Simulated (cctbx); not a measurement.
# What bonding does to the structure factors of Li₂O

Li₂O, cubic, space group Fm3̄m (No. 225); a = 4.673 Å. Static structure factors of the conventional cell, from a PBE density from GPAW (a 550 eV cutoff and 7 × 7 × 7 k-points), are set against those of free spherical atoms at the same places. The geometry is the one relaxed with PBE.

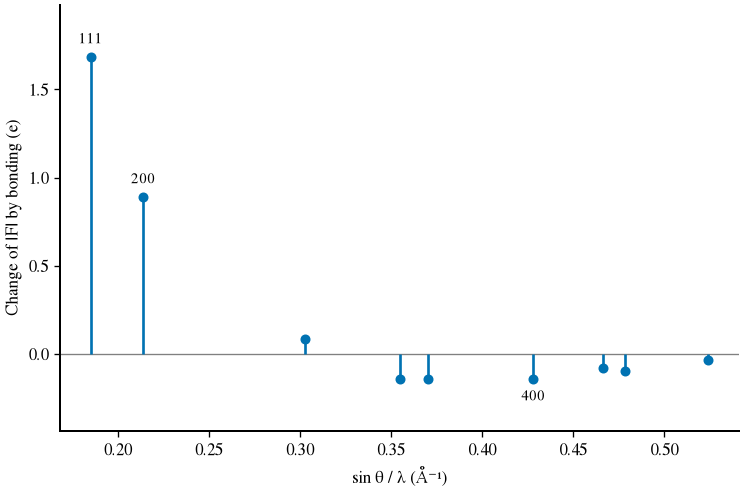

Among the reflections shown the largest change is on 111: |F| goes from 23.33 to 25.02 e, a change of +7.2 %. Past 0.35 Å⁻¹ no reflection shown changes by more than 0.15 e. The outer electrons, which bonding moves, are spread out in space, so they scatter to low angles; the compact cores rule the rest.

| reflection | d (Å) | free atoms (e) | crystal (e) | change (e) |
| --- | --- | --- | --- | --- |
| 111 | 2.698 | 23.33 | 25.02 | 1.684 |
| 200 | 2.337 | 7.80 | 8.69 | 0.890 |
| 220 | 1.652 | 28.15 | 28.24 | 0.085 |
| 311 | 1.409 | 13.75 | 13.61 | −0.142 |
| 222 | 1.349 | 2.47 | 2.33 | −0.141 |
| 400 | 1.168 | 20.70 | 20.55 | −0.143 |
| 331 | 1.072 | 10.15 | 10.07 | −0.078 |
| 420 | 1.045 | 1.30 | 1.20 | −0.099 |

Unless a measurement is named, the values are calculated.

Wall times in the study that this comes from, which may hold more runs than are used here (Li2O), all on 1 thread of Intel Xeon at 2.80GHz (Skylake/Cascade Lake), shared host:

| program | run | level | atoms | k-mesh | cutoff | wall time |
| --- | --- | --- | --- | --- | --- | --- |
| GPAW | SCF and density | PBE | 3 | 7×7×7 | 550 eV | 17 s |
| cctbx | structure factors | – | – | – | – | 0.7 s |

Each time is that of one step. Some steps read the files of earlier runs, which need not all be listed here.
